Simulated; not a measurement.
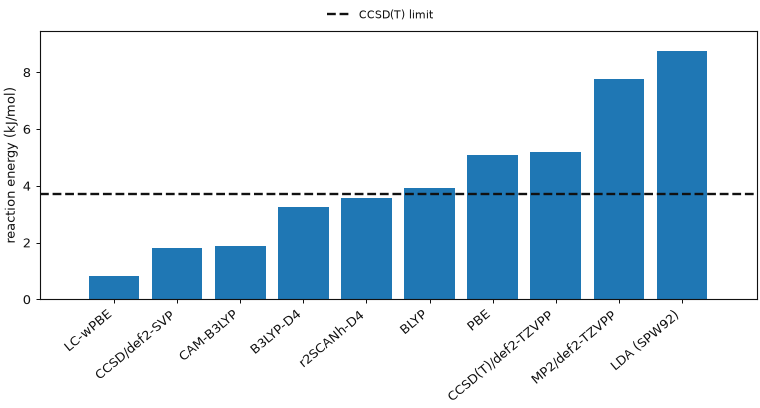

Electronic reaction energy of InHSBr₂ ([SH][In]([Br])[Br]) + BHSClF (FB(S)Cl) → InBr₂Cl ([Cl][In]([Br])[Br]) + BH₂S₂F (FB(S)S) (SMILES in brackets) at several levels (functionals in def2-TZVPP unless a basis is named), isolated molecules at PBE0-D4 triple-zeta geometries, minima by their frequencies, no zero-point or thermal terms. The line is frozen-core CCSD(T) at the basis limit (MP2 extrapolated from triple and quadruple zeta, plus CCSD(T) less MP2 in a smaller set). No dispersion term is added to LC-wPBE, CAM-B3LYP, BLYP and PBE. The distance of CCSD/def2-SVP, CCSD(T)/def2-TZVPP and MP2/def2-TZVPP to the limit includes basis error. Core potentials past Kr.

Which level comes closest to the line (CCSD(T) limit), and which misses most?

Closest r2SCANh-D4 (3.6 kJ/mol) and BLYP (3.9 kJ/mol), against 3.7 kJ/mol; farthest LDA (SPW92) (8.7 kJ/mol).

Give the values.

| level | kJ/mol | less CCSD(T) limit |
| --- | --- | --- |
| LC-wPBE | 0.8 | −2.9 |
| CCSD/def2-SVP | 1.8 | −1.9 |
| CAM-B3LYP | 1.9 | −1.8 |
| B3LYP-D4 | 3.3 | −0.5 |
| r2SCANh-D4 | 3.6 | −0.2 |
| BLYP | 3.9 | 0.2 |
| PBE | 5.1 | 1.4 |
| CCSD(T)/def2-TZVPP | 5.2 | 1.5 |
| MP2/def2-TZVPP | 7.8 | 4.0 |
| LDA (SPW92) | 8.7 | 5.0 |
| CCSD(T) limit | 3.7 | 0.0 |

Note: no scalar relativity up to krypton; outer-core shells are correlated without core-valence functions, which makes the correlated values less sure; spin-orbit coupling is left out, and with In it can shift these values.
